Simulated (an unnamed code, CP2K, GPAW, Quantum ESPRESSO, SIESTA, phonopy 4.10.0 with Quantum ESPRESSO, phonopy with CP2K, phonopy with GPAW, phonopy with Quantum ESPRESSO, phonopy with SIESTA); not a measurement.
## AgHgCl3 (Pm-3m): frozen phonons in the unit cell

Aim: the zone-centre modes of AgHgCl3 (Pm-3m) from the forces on displaced atoms, in more than one program.

Calculated with Quantum ESPRESSO 7.5; DFT LDA, scalar-relativistic, plane waves, JTH PAW pseudopotentials (first level).

The structure was built from a prototype and need not be the compound's stable phase.

### Step 1. Starting point

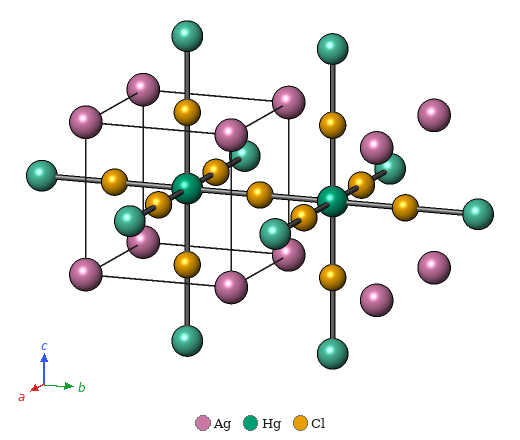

The starting structure, seen slightly off an axis (silver pink, mercury teal, chlorine orange). 1×2×1 cells are drawn. Some periodic images of atoms are drawn too.

### Step 2. A first look

A cheap run with smearing and empty bands tells whether the crystal has a gap, which sets the smearing width and the k meshes later on.

This step: DFT LDA, scalar-relativistic, plane waves, PAW; PAW set soft_1 (unnamed code).

input.yaml reads:

```yaml
crystal:
  lattice:
    - [5.5468, 0.0, 0.0]
    - [0.0, 5.5468, 0.0]
    - [0.0, 0.0, 5.5468]
  atoms:
    - { symbol: Ag, position: [0.0, 0.0, 0.0] }
    - { symbol: Hg, position: [0.5, 0.5, 0.5] }
    - { symbol: Cl, position: [0.5, 0.5, 0.0] }
    - { symbol: Cl, position: [0.5, 0.0, 0.5] }
    - { symbol: Cl, position: [0.0, 0.5, 0.5] }
kpoints:
  mp_grid: { grid: [4, 4, 4] }
hamiltonian:
  xc: lda
  pseudopotentials: { kind: paw, paw: { folder: soft_1 }, xc_functional: pbe }
scf:
  occupations: { method: gaussian, width: 0.1 }
output:
  forces: true
  stress: true
  eigenvalues: true
```

Launch:

```sh
$ dft run input.yaml --threads 4 --pin off --max-ram 9216MiB --backend cpu --events-out ev --progress --plain --runs-dir out
```

Numbers of over 12 decimals in the logs are rounded to 6 here.

Log:

```text
Engine: dft, aarch64-unknown-linux-gnu
Pseudopotentials: kind: paw
Pseudopotential: Ag, paw, valence charge 19, recommended cutoff 420 eV (normal), soft_1/Ag.paw
Pseudopotential: Hg, paw, valence charge 20, recommended cutoff 420 eV (normal), soft_1/Hg.paw
Pseudopotential: Cl, paw, valence charge 7, recommended cutoff 420 eV (normal), soft_1/Cl.paw
Functional definition: SPW92
  exchange = slater_x
  correlation = pw_c
Crystal: 5 atoms, lattice volume = 170.658 Å³
Basis set: ecut = 420 eV, 3287 PW (Γ)
Bands: 36, of which v1, the nominal top of the filled ones, is band 30 counted from 1 (29 counted from 0)
Symmetry: 48 space group operations
Space group: Pm-3m (ITA 221), of the structure as read, at distance tolerance 5.5e-5 Å
k-points: 10 of 64
Non-local potential: Ag, projectors of the file, l = 0: 3, l = 1: 2, l = 2: 2, l = 3: 1
Non-local potential: Hg, projectors of the file, l = 0: 3, l = 1: 2, l = 2: 2, l = 3: 1
[...]
--- Forces (eV/Å), atoms counted from 1 ---
  atom   1  Ag    -0.00000000     0.00000000    -0.00000000
  atom   2  Hg    -0.00000000     0.00000000    -0.00000000
  atom   3  Cl    -0.00000000    -0.00000000    -0.00000000
  atom   4  Cl    -0.00000000     0.00000000     0.00000000
  atom   5  Cl     0.00000000     0.00000000    -0.00000000
  max |Σ_I F_I| component: 3.39e-29 eV/Å
--- Stress (GPa, compression-positive) ---
       -6.316950       0.000000       0.000000
       -0.000000      -6.316950       0.000000
        0.000000       0.000000      -6.316950
  P = ⅓ Tr σ = -6.3169 GPa (-63.169 kbar)
--- Band table (eV; the first three rows and the last of 10) ---
  k-point 0: bands = [... 26 lower, 0.9507, 0.9657, 0.9657, 0.9657, 1.1254, 2.7201, 8.9547, 8.9547, ... 1 higher]
  k-point 1: bands = [... 26 lower, 0.9258, 0.9396, 0.9950, 0.9950, 2.6552, 3.1586, 7.5717, 8.6159, ... 1 higher]
  k-point 2: bands = [... 26 lower, 0.8882, 0.9291, 1.0315, 1.0315, 3.6526, 4.0375, 6.6862, 8.3567, ... 1 higher]
  k-point 9: bands = [... 26 lower, 1.3790, 1.3790, 1.8567, 1.8567, 3.1062, 6.3597, 7.5381, 7.5381, ... 1 higher]
[key lines of the parts left out:]
SCF converged after 9 iterations
Free energy (F): -24113.576721 eV
Fermi energy:    1.948949 eV
```

Elapsed: 1.1 s, on 4 threads of Arm Neoverse V2, shared host; peak memory 0.44 GiB; 3.8 s of CPU time.

Worked out from the results:

- pressure: -6.317 GPa
- volume per atom: 34.13 Å³
- gap on the k-mesh: 0 eV

No gap opens on this mesh, so smearing is kept; the start stands at -6.3 GPa.

### Step 3. The level's own cell, Quantum ESPRESSO LDA

A level has its own equilibrium cell, which is sought here; levels that aren't relaxed below take the first one's cell. Plane waves with JTH PAW potentials: the basis doesn't move with the atoms and converges with the cutoff.

This step: DFT LDA, scalar-relativistic, plane waves, JTH PAW pseudopotentials (Quantum ESPRESSO 7.5).

relax.py reads:

```python
import os
import numpy as np
from ase.io import read, write
from ase.calculators.espresso import Espresso, EspressoProfile
from ase.constraints import FixSymmetry
from ase.optimize import BFGS
from ase.filters import FrechetCellFilter

def calculator(label):
    return Espresso(profile=EspressoProfile(command='mpirun -n 4 pw.x -nk 4', pseudo_dir=os.path.abspath('pseudo')), directory=label,
                    pseudopotentials={'Ag': 'Ag.upf', 'Hg': 'Hg.upf', 'Cl': 'Cl.upf'}, kpts=(6, 6, 6),
                    input_data=dict(ecutwfc=54.0, ecutrho=270.0, occupations='smearing', smearing='fd', degauss=0.00735, conv_thr=1e-10,
                                    mixing_beta=0.7, electron_maxstep=200, tprnfor=True, tstress=True))

atoms = read('POSCAR')
atoms.set_constraint(FixSymmetry(atoms, symprec=1e-3))
atoms.calc = calculator('relax')
opt = BFGS(FrechetCellFilter(atoms), trajectory='relax.traj')
if not opt.run(fmax=0.002, steps=80):
    raise RuntimeError('relaxation not converged')
print('cell', atoms.cell.cellpar().round(4), 'volume per atom', round(atoms.get_volume() / len(atoms), 4))
```

POSCAR reads:

```
Ag Hg Cl
 1.0000000000000000
     5.5468000000000002    0.0000000000000000    0.0000000000000000
     0.0000000000000000    5.5468000000000002    0.0000000000000000
     0.0000000000000000    0.0000000000000000    5.5468000000000002
 Ag  Hg  Cl 
   1   1   3
Direct
  0.0000000000000000  0.0000000000000000  0.0000000000000000
  0.5000000000000000  0.5000000000000000  0.5000000000000000
  0.5000000000000000  0.5000000000000000  0.0000000000000000
  0.5000000000000000  0.0000000000000000  0.5000000000000000
  0.0000000000000000  0.5000000000000000  0.5000000000000000
```

Launch:

```sh
$ python relax.py
```

Log:

```text
[clock times left out]
Step          Energy          fmax
BFGS:    0   -18490.013253        1.332816
BFGS:    1   -18490.088436        1.301658
BFGS:    2   -18490.747582        0.862313
BFGS:    3   -18491.074972        0.191048
BFGS:    4   -18491.087444        0.045811
BFGS:    5   -18491.088208        0.001683
cell [ 5.0543  5.0543  5.0543 90.     90.     90.    ] volume per atom 25.8227
```

Relaxation path:

| step | energy less that of the first step (eV) | volume (Å³) |
| --- | --- | --- |
| 1 | 0.0000 | 170.66 |
| 2 | -0.0752 | 168.72 |
| 3 | -0.7343 | 149.64 |
| 4 | -1.0617 | 132.72 |
| 5 | -1.0742 | 128.26 |
| 6 | -1.0750 | 129.11 |

| conventional cell, symmetrised | before | after | change |
| --- | --- | --- | --- |
| a (Å) | 5.547 | 5.054 | -8.9 % |
| b (Å) | 5.547 | 5.054 | -8.9 % |
| c (Å) | 5.547 | 5.054 | -8.9 % |
| volume (Å³/atom) | 34.13 | 25.82 | -24.3 % |

Final coordinates:

```
Ag Hg Cl
1.0
     5.05426    0.00000    0.00000
     0.00000    5.05426    0.00000
     0.00000    0.00000    5.05426
Ag Hg Cl
1 1 3
Cartesian
  0.0000 0.0000 0.0000
  2.5271 2.5271 2.5271
  2.5271 2.5271 0.0000
  2.5271 0.0000 2.5271
  0.0000 2.5271 2.5271
```

Numbers from this step:

```yaml
volume_per_atom: 25.82 Å³
```

The cutoff is raised for this step, since the stress converges more slowly than the forces and a low one would shrink the cell.

### Step 4. Forces on displaced atoms, Quantum ESPRESSO LDA (own cell)

At the zone centre all cells move alike, so single atoms of the unit cell are moved, by 0.02 Å along the few directions that symmetry leaves unlike.

forces.py reads:

```python
import os
import numpy as np
from ase.io import read, write
from ase.calculators.espresso import Espresso, EspressoProfile
from glob import glob

def calculator(label):
    return Espresso(profile=EspressoProfile(command='mpirun -n 4 pw.x -nk 4', pseudo_dir=os.path.abspath('pseudo')), directory=label,
                    pseudopotentials={'Ag': 'Ag.upf', 'Hg': 'Hg.upf', 'Cl': 'Cl.upf'}, kpts=(6, 6, 6),
                    input_data=dict(ecutwfc=40.0, ecutrho=200.0, occupations='smearing', smearing='fd', degauss=0.00735, conv_thr=1e-10,
                                    mixing_beta=0.7, electron_maxstep=200, tprnfor=True, tstress=False))

forces = []
for name in sorted(glob('POSCAR-*')):
    atoms = read(name, format='vasp')
    atoms.calc = calculator(name.replace('POSCAR', 'disp'))
    forces.append(atoms.get_forces())
    print(name, 'energy', round(atoms.get_potential_energy(), 6), 'eV  largest force', round(float(abs(forces[-1]).max()), 5), 'eV/A', flush=True)
np.save('forces.npy', np.array(forces))
```

POSCAR reads:

```
Ag Hg Cl
 1.0000000000000000
     5.0542557000000006    0.0000000000000000    0.0000000000000000
     0.0000000000000000    5.0542557000000006    0.0000000000000000
     0.0000000000000000    0.0000000000000000    5.0542557000000006
 Ag  Hg  Cl 
   1   1   3
Direct
  0.0000000000000000  0.0000000000000000  0.0000000000000000
  0.5000000000000000  0.5000000000000000  0.5000000000000000
  0.5000000000000000  0.5000000000000000  0.0000000000000000
  0.5000000000000000  0.0000000000000000  0.5000000000000000
  0.0000000000000000  0.5000000000000000  0.5000000000000000
```

displace.py reads:

```python
import phonopy
from phonopy.interface.calculator import read_crystal_structure, write_supercells_with_displacements

cell, info = read_crystal_structure('POSCAR', interface_mode='vasp')
ph = phonopy.Phonopy(cell, supercell_matrix=[1, 1, 1], primitive_matrix='P')
ph.generate_displacements(distance=0.02)
write_supercells_with_displacements('vasp', ph.supercell, ph.supercells_with_displacements)
ph.save('phonopy_disp.yaml')
print(len(ph.supercells_with_displacements), 'displaced supercells of', len(ph.supercell), 'atoms')
```

Launch:

```sh
$ python displace.py
$ python forces.py
```

Log:

```text
POSCAR-001 energy -18491.067944 eV  largest force 0.03111 eV/A
POSCAR-002 energy -18491.066312 eV  largest force 0.16082 eV/A
POSCAR-003 energy -18491.06665 eV  largest force 0.15116 eV/A
```

The largest force components lie between 0.031 and 0.16 eV/Å. The forces are taken at 40 Ry, well under the cutoff of the relaxation, so they carry a larger basis error.

### Step 5. From forces to phonons, Quantum ESPRESSO LDA (own cell)

Forces over shifts give the constants, symmetry fills in the rest, and the drift of the forces is removed so that the acoustic modes vanish at Γ.

phonons.py reads:

```python
import numpy as np
import phonopy

ph = phonopy.load('phonopy_disp.yaml', produce_fc=False, is_nac=False)
f = np.load('forces.npy')
ph.forces = f - f.mean(axis=1, keepdims=True)
ph.produce_force_constants()
ph.symmetrize_force_constants()
ph.run_qpoints([[0, 0, 0]])
print('THz', np.round(ph.qpoints.frequencies[0], 3))
ph.set_irreps([0, 0, 0], degeneracy_tolerance=0.05)
ph.show_irreps()
```

Launch:

```sh
$ python phonons.py
```

Log:

```text
THz [-3.078 -3.078 -3.078 -2.935 -2.935 -2.935 -0.     0.     0.     1.201
  1.201  1.201  9.112  9.112  9.112]

-------------------------------
  Irreducible representations
-------------------------------
q-point: [0. 0. 0.]
Point group: m-3m
Point group at q-point: m-3m

Original rotation matrices:

     1         2         3         4         5         6
 --------  --------  --------  --------  --------  --------
  1  0  0  -1  0  0   0 -1  0   0  1  0  -1  0  0   1  0  0
  0  1  0   0 -1  0   1  0  0  -1  0  0   0 -1  0   0  1  0
  0  0  1   0  0 -1   0  0  1   0  0 -1   0  0  1   0  0 -1

     7         8         9        10        11        12
 --------  --------  --------  --------  --------  --------
  0  1  0   0 -1  0   1  0  0  -1  0  0   0 -1  0   0  1  0
 -1  0  0   1  0  0   0 -1  0   0  1  0  -1  0  0   1  0  0
  0  0  1   0  0 -1   0  0 -1   0  0  1   0  0 -1   0  0  1

    13        14        15        16        17        18
 --------  --------  --------  --------  --------  --------
 -1  0  0   1  0  0   0  1  0   0 -1  0   0  0  1   0  0 -1
  0  1  0   0 -1  0   1  0  0  -1  0  0   1  0  0  -1  0  0
  0  0 -1   0  0  1   0  0 -1   0  0  1   0  1  0   0 -1  0

    19        20        21        22        23        24
 --------  --------  --------  --------  --------  --------
  0  0  1   0  0 -1   0  0  1   0  0 -1   0  0  1   0  0 -1
  0 -1  0   0  1  0  -1  0  0   1  0  0   0  1  0   0 -1  0
  1  0  0  -1  0  0   0 -1  0   0  1  0  -1  0  0   1  0  0

    25        26        27        28        29        30
 --------  --------  --------  --------  --------  --------
  0  0 -1   0  0  1   0  0 -1   0  0  1   0  0 -1   0  0  1
  1  0  0  -1  0  0   0 -1  0   0  1  0  -1  0  0   1  0  0
  0 -1  0   0  1  0  -1  0  0   1  0  0   0  1  0   0 -1  0

    31        32        33        34        35        36
 --------  --------  --------  --------  --------  --------
  0  0 -1   0  0  1   0  1  0   0 -1  0   1  0  0  -1  0  0
[...]
37        38        39        40        41        42
 --------  --------  --------  --------  --------  --------
[...]
43        44        45        46        47        48
 --------  --------  --------  --------  --------  --------
[...]
Transformation matrix:

 1.000  0.000  0.000
 0.000  1.000  0.000
 0.000  0.000  1.000

Rotation matrices after transformation matrix:

     E         i        C4        S4       C4^2       sgh
 --------  --------  --------  --------  --------  --------
[...]
C4        S4       C4^2       sgh       C2        sgd
 --------  --------  --------  --------  --------  --------
[...]
C4^2       sgh       C2        sgd       C3        S6
 --------  --------  --------  --------  --------  --------
[...]
C2        sgd       C3        S6        C4        S4
 --------  --------  --------  --------  --------  --------
[...]
C3        S6        C2        sgd       C3        S6
 --------  --------  --------  --------  --------  --------
[...]
C4        S4        C3        S6        C4        S4
 --------  --------  --------  --------  --------  --------
[...]
0  1  0   0 -1  0   0  0  1   0  0 -1   0  0  1   0  0 -1
  1  0  0  -1  0  0   1  0  0  -1  0  0   0 -1  0   0  1  0

    C3        S6        C2        sgd       C3        S6
 --------  --------  --------  --------  --------  --------
  0 -1  0   0  1  0  -1  0  0   1  0  0   0 -1  0   0  1  0
  0  0  1   0  0 -1   0  0  1   0  0 -1   0  0 -1   0  0  1
 -1  0  0   1  0  0   0  1  0   0 -1  0   1  0  0  -1  0  0

    C2        sgd       C3        S6        C4        S4
 --------  --------  --------  --------  --------  --------
 -1  0  0   1  0  0   0  1  0   0 -1  0   1  0  0  -1  0  0
  0  0 -1   0  0  1   0  0 -1   0  0  1   0  0 -1   0  0  1
  0 -1  0   0  1  0  -1  0  0   1  0  0   0  1  0   0 -1  0

Character table:

  1 (  -3.078): T1u
    ( 3,   0.0) ( 3, 180.0) ( 1,   0.0) ( 1, 180.0) ( 1, 180.0) ( 1,   0.0)
    ( 1,   0.0) ( 1, 180.0) ( 1, 180.0) ( 1,   0.0) ( 1, 180.0) ( 1,   0.0)
    ( 1, 180.0) ( 1,   0.0) ( 1, 180.0) ( 1,   0.0) ( 0,   0.0) ( 0,   0.0)
    ( 1, 180.0) ( 1,   0.0) ( 0,   0.0) ( 0,   0.0) ( 1,   0.0) ( 1, 180.0)
    ( 0,   0.0) ( 0,   0.0) ( 1, 180.0) ( 1,   0.0) ( 0,   0.0) ( 0,   0.0)
    ( 1,   0.0) ( 1, 180.0) ( 0,   0.0) ( 0,   0.0) ( 1,   0.0) ( 1, 180.0)
    ( 0,   0.0) ( 0,   0.0) ( 1, 180.0) ( 1,   0.0) ( 0,   0.0) ( 0,   0.0)
    ( 1, 180.0) ( 1,   0.0) ( 0,   0.0) ( 0,   0.0) ( 1,   0.0) ( 1, 180.0)

  4 (  -2.935): T2u
    ( 3,   0.0) ( 3, 180.0) ( 1, 180.0) ( 1,   0.0) ( 1, 180.0) ( 1,   0.0)
    ( 1, 180.0) ( 1,   0.0) ( 1, 180.0) ( 1,   0.0) ( 1,   0.0) ( 1, 180.0)
    ( 1, 180.0) ( 1,   0.0) ( 1,   0.0) ( 1, 180.0) ( 0,   0.0) ( 0,   0.0)
    ( 1,   0.0) ( 1, 180.0) ( 0,   0.0) ( 0,   0.0) ( 1, 180.0) ( 1,   0.0)
    ( 0,   0.0) ( 0,   0.0) ( 1,   0.0) ( 1, 180.0) ( 0,   0.0) ( 0,   0.0)
    ( 1, 180.0) ( 1,   0.0) ( 0,   0.0) ( 0,   0.0) ( 1, 180.0) ( 1,   0.0)
    ( 0,   0.0) ( 0,   0.0) ( 1,   0.0) ( 1, 180.0) ( 0,   0.0) ( 0,   0.0)
    ( 1,   0.0) ( 1, 180.0) ( 0,   0.0) ( 0,   0.0) ( 1, 180.0) ( 1,   0.0)

  7 (  -0.000): T1u
[...]
10 (   1.201): T1u
[...]
13 (   9.112): T1u
    ( 3,   0.0) ( 3, 180.0) ( 1,   0.0) ( 1, 180.0) ( 1, 180.0) ( 1,   0.0)
    ( 1,   0.0) ( 1, 180.0) ( 1, 180.0) ( 1,   0.0) ( 1, 180.0) ( 1,   0.0)
    ( 1, 180.0) ( 1,   0.0) ( 1, 180.0) ( 1,   0.0) ( 0,   0.0) ( 0,   0.0)
    ( 1, 180.0) ( 1,   0.0) ( 0,   0.0) ( 0,   0.0) ( 1,   0.0) ( 1, 180.0)
    ( 0,   0.0) ( 0,   0.0) ( 1, 180.0) ( 1,   0.0) ( 0,   0.0) ( 0,   0.0)
    ( 1,   0.0) ( 1, 180.0) ( 0,   0.0) ( 0,   0.0) ( 1,   0.0) ( 1, 180.0)
    ( 0,   0.0) ( 0,   0.0) ( 1, 180.0) ( 1,   0.0) ( 0,   0.0) ( 0,   0.0)
    ( 1, 180.0) ( 1,   0.0) ( 0,   0.0) ( 0,   0.0) ( 1,   0.0) ( 1, 180.0)
```

Numbers from this step:

```
highest optical zone-centre mode (no LO-TO term) : 303.9 cm⁻¹
lowest optical zone-centre mode                  : -102.7 cm⁻¹
```

No LO-TO term; unit eigenvectors of the mass-weighted matrix. The modes at Γ (shares of kinetic energy by element, %) (negative means imaginary):

| mode | frequency (cm⁻¹) | symmetry | Ag % | Hg % | Cl % |
| --- | --- | --- | --- | --- | --- |
| 1 | -102.7 | T1u | 42 | 0 | 58 |
| 2 | -102.7 | T1u | 42 | 0 | 58 |
| 3 | -102.7 | T1u | 42 | 0 | 58 |
| 4 | -97.9 | T2u | 0 | 0 | 100 |
| 5 | -97.9 | T2u | 0 | 0 | 100 |
| 6 | -97.9 | T2u | 0 | 0 | 100 |
| 7 | 0.0 | T1u | 26 | 48 | 26 |
| 8 | 0.0 | T1u | 26 | 48 | 26 |
| 9 | 0.0 | T1u | 26 | 48 | 26 |
| 10 | 40.0 | T1u | 32 | 43 | 26 |
| 11 | 40.0 | T1u | 32 | 43 | 26 |
| 12 | 40.0 | T1u | 32 | 43 | 26 |
| 13 | 303.9 | T1u | 0 | 9 | 91 |
| 14 | 303.9 | T1u | 0 | 9 | 91 |
| 15 | 303.9 | T1u | 0 | 9 | 91 |

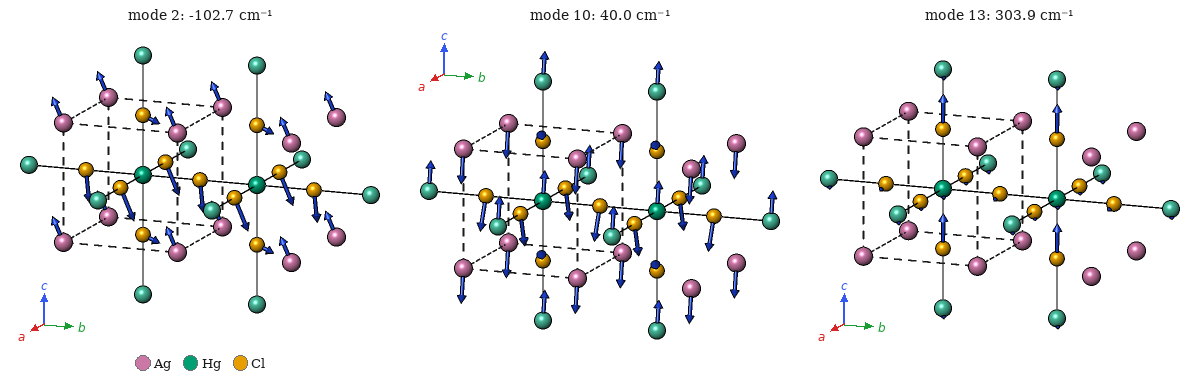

Displacement patterns of modes 2, 10 and 13 at Γ; arrows are exaggerated. 1×2×1 cells are drawn. Some periodic images of atoms are drawn too.

The lowest optical mode at Γ is imaginary, 103i cm⁻¹.

### Step 6. Forces on displaced atoms, GPAW LDA

Plane waves don't move with the atoms and converge with the cutoff; the PAW setups add fixed atomic parts.

This step: DFT LDA, scalar-relativistic, plane waves, GPAW PAW setups (GPAW 26.7.0).

forces.py reads:

```python
import os
import numpy as np
from ase.io import read, write
from gpaw import GPAW, PW, FermiDirac
from glob import glob
from ase.parallel import parprint, world

def calculator(label):
    return GPAW(mode=PW(500), xc='LDA', kpts={'size': (8, 8, 8), 'gamma': True}, occupations=FermiDirac(0.1),
                convergence={'forces': 1e-4, 'density': 1e-7}, maxiter=200, txt=label + '.txt')

forces = []
for name in sorted(glob('POSCAR-*')):
    atoms = read(name, format='vasp')
    atoms.calc = calculator(name.replace('POSCAR', 'disp'))
    forces.append(atoms.get_forces())
    parprint(name, 'energy', round(atoms.get_potential_energy(), 6), 'eV  largest force', round(float(abs(forces[-1]).max()), 5), 'eV/A', flush=True)
if world.rank == 0:
    np.save('forces.npy', np.array(forces))
```

POSCAR is that of step 4.

displace.py is that of step 4.

Launch:

```sh
$ python displace.py
$ mpirun -n 4 gpaw python forces.py
```

Log:

```text
POSCAR-001 energy -12.727551 eV  largest force 0.03119 eV/A
POSCAR-002 energy -12.725936 eV  largest force 0.16111 eV/A
POSCAR-003 energy -12.726261 eV  largest force 0.15127 eV/A
```

Worked out from the results:

- net force left over, by displaced cell: 0, 8.00e-5, 5.00e-5 eV/Å

The largest force components lie between 0.031 and 0.16 eV/Å.

[end of part 1 of 3]

[Host names and launcher messages were left out of these logs when they were recorded.]

[Logs are printed without paths, hosts, clocks, repeated set-up lines and the standing remarks that a program may print on its own settings, such as how far it seeks lower states.]

[Hosts, paths, dates, database ids (printed as entryN), source tags and the programs' standing remarks are cut or masked in the printed files.]
